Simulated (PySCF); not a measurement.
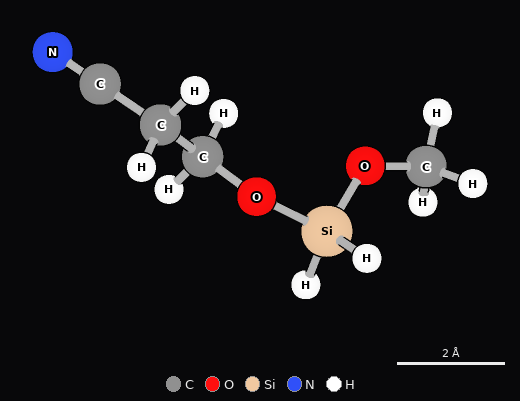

Starting structure of C₄H₉NO₂Si. The picture is a ball-and-stick view, seen at a tilt.

The start comes from GFN2-xTB. Its atoms were then displaced at random by about 0.01 Å.

Method: PBE0-D3(BJ)/def2-SVP geometry optimisation, gas phase (PySCF 2.14.0, density-fitted response routines).

```xyz
17

C    -3.1528   -0.3787    0.8310
O    -1.8607   -0.0833    0.4591
Si   -1.2655    0.1896   -1.0263
O     0.3565    0.5229   -0.8231
C     1.3045   -0.2279   -0.1754
C     2.5548    0.6581   -0.0127
C     3.6382   -0.0774    0.6167
N     4.4885   -0.6585    1.1084
H    -3.5316   -1.2603    0.3628
H    -3.2061   -0.4837    1.9196
H    -3.8410    0.4674    0.5509
H    -1.4651   -0.9877   -1.8500
H    -1.7190    1.4481   -1.6300
H     1.5322   -1.1131   -0.7459
H     0.9467   -0.5539    0.8205
H     2.8849    1.0087   -0.9890
H     2.3191    1.5415    0.5936
```

> Where does the relaxation end?

The atom that moves furthest after the best rigid fit is H10 (1.17 Å). Largest moves by element: H 1.17 Å, O 0.95 Å, N 0.63 Å, C 0.46 Å, Si 0.43 Å. Among the contacts that change: Si3–H12 1.451 → 1.497 Å, C1–H9 1.068 → 1.106 Å, C5–H14 1.077 → 1.107 Å, O2–Si3 1.623 → 1.652 Å. Bond angles that change, for instance: O2–Si3–O4 106.2° → 112.9°, O2–Si3–H13 114.0° → 108.0°, O4–Si3–H13 100.3° → 105.0°. Among other motions, groups turn about O2–Si3 by about 90°, C1–O2 by about 85°. The energy falls by 4.73 kcal/mol in 35 geometry steps. Cost: 6.7 min on 1 thread of Arm Neoverse V1, with other jobs on the host.

Final geometry:

```xyz
17

C    -2.7053   -0.4857    0.8639
O    -2.3721    0.5741    0.0109
Si   -1.3437    0.5223   -1.2807
O     0.2443    0.7852   -0.8538
C     1.0233   -0.0617   -0.0619
C     2.4319    0.5211   -0.0029
C     3.3400   -0.2911    0.7926
N     4.0370   -0.9573    1.4324
H    -2.6381   -1.4681    0.3603
H    -2.0472   -0.5085    1.7501
H    -3.7403   -0.3558    1.2160
H    -1.4524   -0.8313   -1.9116
H    -1.6883    1.6404   -2.1837
H     1.0631   -1.0857   -0.4794
H     0.6185   -0.1407    0.9638
H     2.8274    0.6175   -1.0264
H     2.3854    1.5369    0.4204
```

The end point in the same view:

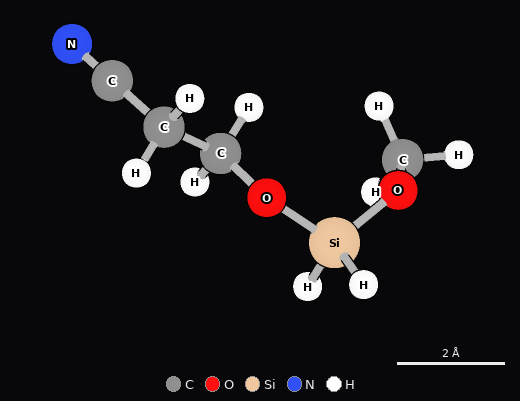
